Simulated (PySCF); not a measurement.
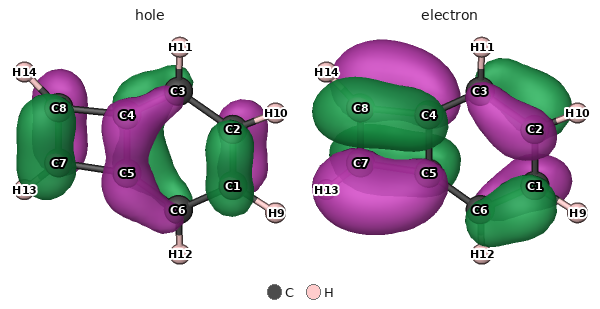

C₈H₆, SMILES `c1ccc2c(c1)C=C2`. Leading natural transition orbital pair of S₁ (CIS singlet states); the surfaces enclose about 70 % of each orbital's density.

PySCF calculation, HF/6-31+G*, gas phase; geometry: GFN2-xTB. This is a single-reference result, which may miss multireference character in this system. No frequency check shows the geometry to be a minimum.

Input script:

```python
import numpy as np
from pyscf import gto, scf, dft, tdscf
from pyscf.scf import atom_ks, atom_hf
from scipy.linalg import block_diag

def solve(mol, dm0=None, hcore=None):
    mf = scf.UHF(mol) if mol.spin else scf.RHF(mol)
    mf = mf.density_fit(auxbasis='def2-universal-jkfit')
    mf.conv_tol, mf.max_cycle = 1e-8, 80
    if hcore is not None:
        mf.get_hcore = lambda *args: hcore
    mf.kernel(dm0)
    if not mf.converged:
        mf = mf.newton().run(mf.mo_coeff, mf.mo_occ, max_cycle=30)
    assert mf.converged, 'SCF not converged'
    return mf

mol = gto.M(atom='''
C      1.82202    -0.68353     0.00000
C      1.82202     0.68353     0.00000
C      0.61749     1.44135     0.00000
C     -0.51882     0.71221     0.00000
C     -0.51882    -0.71221     0.00000
C      0.61749    -1.44135     0.00000
C     -2.02563    -0.67092     0.00000
C     -2.02563     0.67092     0.00000
H      2.76223    -1.21560     0.00000
H      2.76223     1.21560     0.00000
H      0.64929     2.52054     0.00000
H      0.64929    -2.52054     0.00000
H     -2.78191    -1.43221     0.00000
H     -2.78191     1.43221     0.00000
''', basis='6-31+g*', charge=0, spin=0, verbose=4)
mf = solve(mol)
td = mf.TDA()
td.nstates, td.singlet, td.conv_tol = 4, True, 1e-5
td.kernel()
td.analyze()
x, y = np.array([p[0] for p in td.xy]), np.array([p[1] + 0 * p[0] for p in td.xy])
f, mu = td.oscillator_strength(), td.transition_dipole()
nto = [td.get_nto(state=i + 1, verbose=4) for i in range(len(td.e))]
# spherically averaged free atoms, for the promolecule
atm = scf.atom_hf.get_atm_nrhf(mol)
pro = block_diag(*[(atm[a[0]][2] * atm[a[0]][3]) @ atm[a[0]][2].T for a in mol._atom])
np.savez('result.npz', e=td.e, f=f, ok=td.converged, w=[n[0] for n in nto], nto=[n[1] for n in nto], x=x, y=y, c=mf.mo_coeff, occ=mf.mo_occ, eps=mf.mo_energy, pro=pro, mu=mu)
```

Launched as:

```sh
OMP_NUM_THREADS=1 python input.py
```

The run took 3.8 min on 1 thread of Arm Neoverse V1, on a shared host, peak memory 0.32 GiB.

Q: Give its energy, strength and character.

A: 3.42 eV (362 nm), f = 0.004, π → π*; the leading pair carries 97 %; hole on C7 and C8 (16 % each), C4 and C5 (14 % each) and C1 and C2 (10 % each), electron on C7 and C8 (19 % each), C4 and C5 (13 % each) and C1 and C2 (8 % each); their centroids lie 0.3 Å apart. In canonical orbitals it is mainly HOMO → LUMO (91 %). The HOMO–LUMO gap is 9.22 eV.
